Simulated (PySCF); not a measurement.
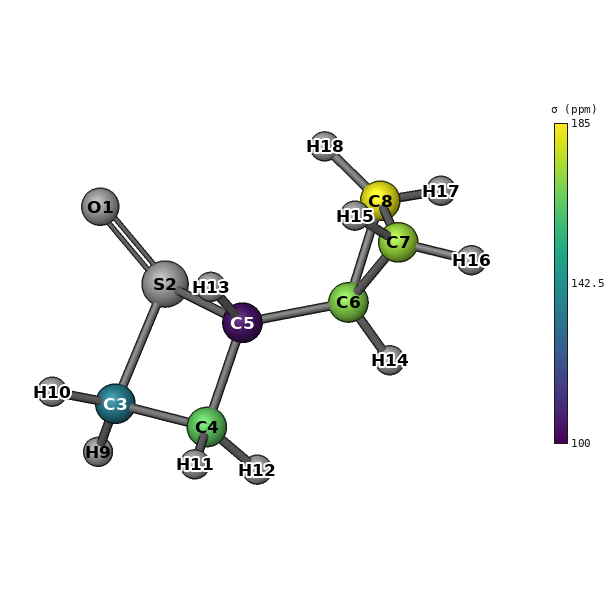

Atoms are coloured by their isotropic NMR shieldings (C only, the others grey). Geometry: an image of a reaction path computed with GFN2-xTB, not a minimum. Properties computed with GIAO PBE0/pcSseg-1 NMR shielding, non-relativistic, gas phase (PySCF 2.14.0).

Q: Which C atom is the most shielded (lowest chemical shift)?

A: C8 (182.2 ppm).

Q: Which C atom is the least shielded (highest chemical shift)?

A: C5 (104.4 ppm).

Q: How wide is the range of C shifts?

A: 77.8 ppm.

List the isotropic NMR shieldings of the C atoms.

```tsv
atom	σ (ppm)
C3	135.7
C4	164.2
C5	104.4
C6	169.3
C7	172.3
C8	182.2
```

The PBE0/pcSseg-1 NMR shielding run behind this (18 atoms in its input) took 22 s of wall time on one thread of AMD EPYC 7R13, with a peak memory of 0.88 GiB. The host was shared with other jobs, which can slow a run.
